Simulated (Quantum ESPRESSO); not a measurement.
# Energy and gap at +3 % biaxial strain: honeycomb InP, 1 layer

**Set-up.** Quantum ESPRESSO 7.5 driven by ASE, PBE, GBRV ultrasoft, ESM (bc1); atomic heights clamped; cell area 15.425 Å² at zero strain.

```tsv
strain (%)	energy (meV a cell)	gap on the mesh (eV)
−3	71.69	1.599
−1.5	16.69	1.322
0	0.00	1.055
+1.5	15.84	0.804
```

One more run was made and is withheld. What are energy and gap at +3 %, and how stiff is the sheet?

By hand: About zero, E'' = (16.69 + 15.84 − 2 × 0.00)/1.5² = 14.46 meV per %² and E' = (15.84 − 16.69)/3 = −0.28 meV per %. With E = A K ε², where K = (C11 + C22)/2 + C12 (C11 + C12 for a hexagonal sheet), K = 14.46 × 10/(2 × 15.425) × 16.02 = 75 N/m. The parabola gives E(+3 %) = 0.00 + 3 × (−0.28) + 4.5 × 14.46 = 64.2 meV. Continuing the last slope, the gap is 2 × 0.804 − 1.055 = 0.553 eV.

What the calculation gave: E = 59.2 meV and the gap 0.572 eV. The parabola misses by +5.1 meV, too high, since bonds soften under tension. The gap's line misses by −0.019 eV.

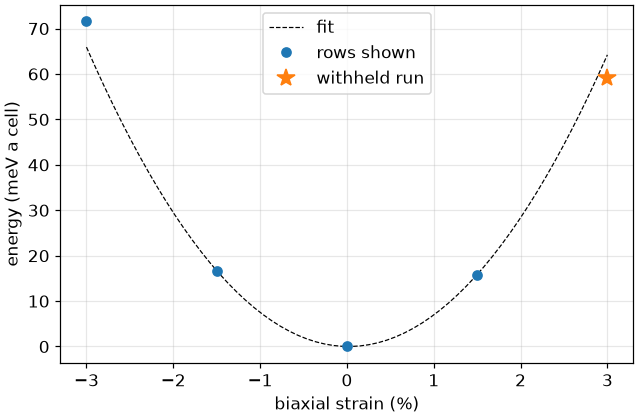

The rows shown, the fit and the withheld run.

**Limits.** Clamped heights stiffen sheets with several planes. Semilocal gap, no spin-orbit coupling.

Measured cost: 2.8 min on 2 MPI ranks of Arm Neoverse V2, shared host (Quantum ESPRESSO, whole script of 5 runs, PBE, InP, k-mesh 12×12×1, cutoff 40 Ry).

[Logs are printed without paths, hosts, clocks, repeated set-up lines and the standing remarks that a program may print on its own settings, such as how far it seeks lower states.]
